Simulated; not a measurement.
# MoGe₂N₄ bilayer: electron bands

MoGe₂N₄ bilayer, a = 2.997 Å in the plane. These bands were taken from a PBE calculation by the program (a plane-wave cutoff of 420 eV and 18 × 18 × 1 k-points). Zero is the top of the valence band.

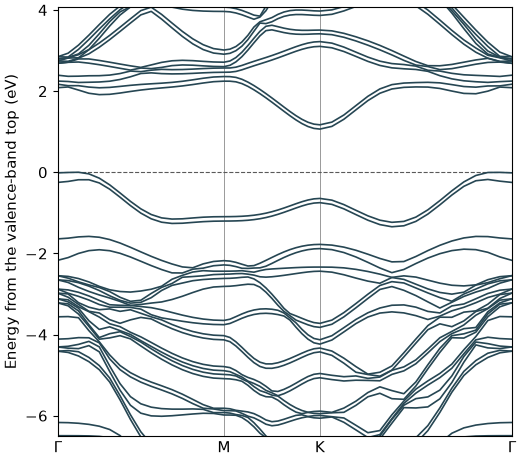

Along this path the valence-band top lies between Γ and M (about 13 % of the way from Γ) and the conduction-band bottom at K. That makes an indirect gap of 1.06 eV. Vertical transitions start at 1.71 eV, at K. Another maximum, between Γ and K (about 6 % of the way from Γ), lies only 3 meV lower. The uppermost set of filled bands, two in number, spans 1.3 eV on these lines. Gaps from PBE tend to fall short of measured ones, often by a third or more. The run leaves out spin–orbit coupling, which splits some of these bands by up to a few tenths of an eV.

```
point  highest filled (eV)  lowest empty (eV)  difference (eV)
    Γ                −0.01               2.08             2.10
    M                −1.09               2.25             3.34
    K                −0.65               1.06             1.71
```

The run (SCF, bands and DOS, PBE-D3(BJ), Ge2MoN4, 14 atoms, k-mesh 18×18×1, cutoff 420 eV) took 78 s on 4 threads of Arm Neoverse V2, shared host.
